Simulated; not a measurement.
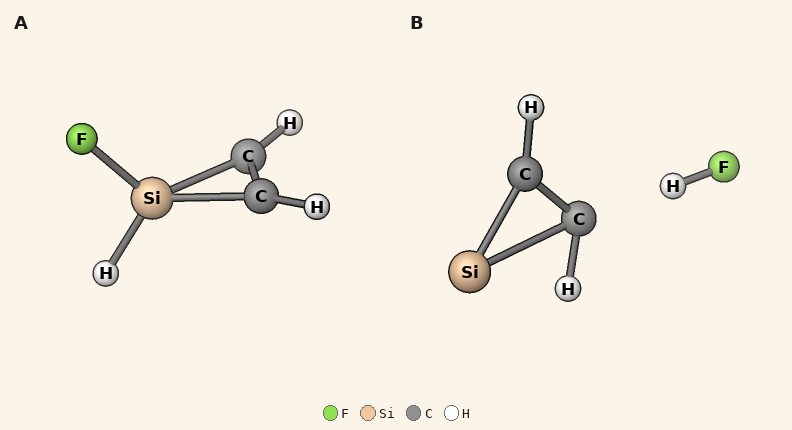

2 stationary structures of one formula. Geometries: PBE0-D4/def2-TZVP. Electronic energies: RHF-CCSD(T) (frozen core)/def2-TZVPP, without zero-point energy. No frequency run is at hand to confirm each as a minimum. Each is one conformer, not always the lowest.

Which structure is the most stable?

A is lowest (Cs); B lies 3.260 eV above it (Cs).

Give E(B) − E(A) in eV at these levels too: PBE0-D4/def2-TZVPP; B3LYP-D4/def2-TZVPP; RHF-CCSD(T) (frozen core)/def2-TZVPP; PBE0-D4/def2-TZVP; ωB97M-V/def2-TZVPP; r2SCAN-D4/def2-TZVPP; PBE-D4/def2-TZVPP.

```
                               level  E(B) − E(A) (eV)
                  PBE0-D4/def2-TZVPP            +3.275
                 B3LYP-D4/def2-TZVPP            +3.208
RHF-CCSD(T) (frozen core)/def2-TZVPP            +3.260
                   PBE0-D4/def2-TZVP            +3.315
                  ωB97M-V/def2-TZVPP            +3.294
                r2SCAN-D4/def2-TZVPP            +3.381
                   PBE-D4/def2-TZVPP            +3.004
```

Time and hardware: 14 timed runs behind this (inputs of 7 atoms) took 1.5 to 37 s of wall time each (median 3.1 s), on 2 threads of Arm Neoverse V2. The hosts were shared with other jobs. The program was a development build.
